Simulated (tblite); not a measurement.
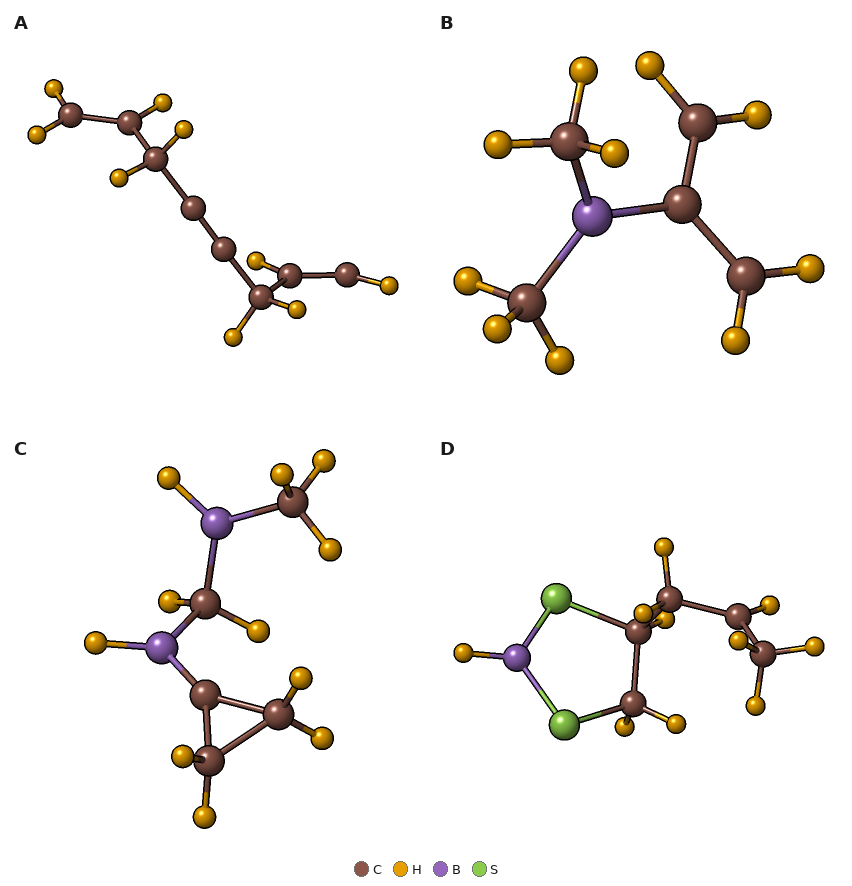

Source: calculation with tblite.

Charge 0, doublet.

**Which panel belongs to which SMILES?**
(1) C[CH]C[C@H]1CSBS1
(2) [CH2]C(=C)B(C)C
(3) [H]/[C]=C\CC#CCC=C
(4) CBCB[C]1CC1

A is (3), B is (2), C is (4), D is (1).

Run times: 4 timed runs behind this (inputs of 16 to 18 atoms) needed 0.22 to 0.52 s of wall time each, on one thread of various AMD EPYC and Intel Xeon processors. The hosts were shared, so the times are rough.
